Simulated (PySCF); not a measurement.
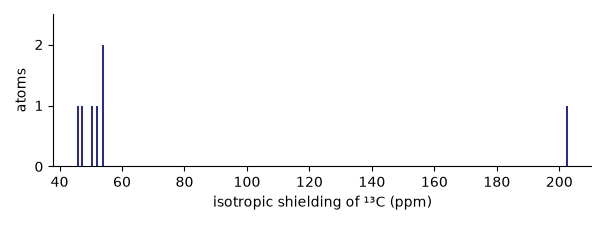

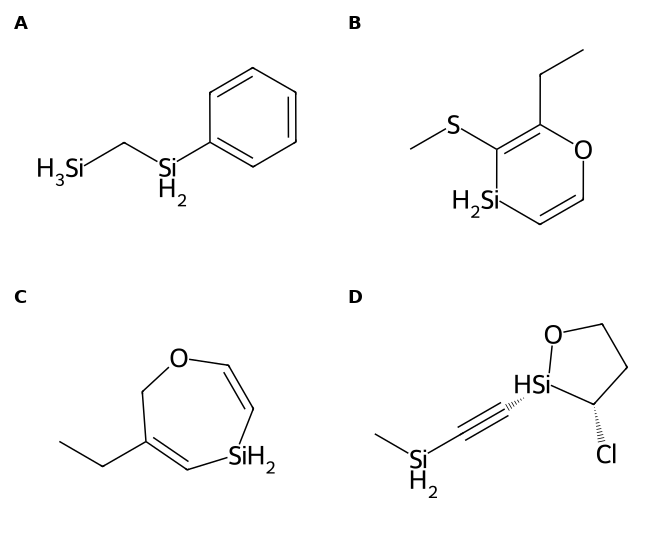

The sticks are computed shieldings of one of the molecules, for one fixed geometry (GFN2-xTB) with near-equal lines merged to their mean. Low shielding means a high chemical shift. Method: GIAO PBE0/pcSseg-1 NMR shielding, non-relativistic, gas phase (PySCF 2.14.0).

Which molecule gives this pattern?

Answer. A, `[SiH3]C[SiH2]c1ccccc1`. Its 7 C atoms give lines at 45.8, 47.3, 50.5, 51.9, 53.8 (2 atoms), 202.5 ppm.

The geometry is semi-empirical. Around Si such bond lengths and angles can be off by a tenth of an ångström or more and by several degrees, and values that hang on the shape move with them.

Cost: 4 timed runs behind this (PBE0/pcSseg-1 NMR shielding; inputs of 21 to 22 atoms) needed 36 to 61 s of wall time each, on one thread of Intel Xeon 6975P-C or Intel Xeon Platinum 8488C. The hosts were shared, so the times are rough.
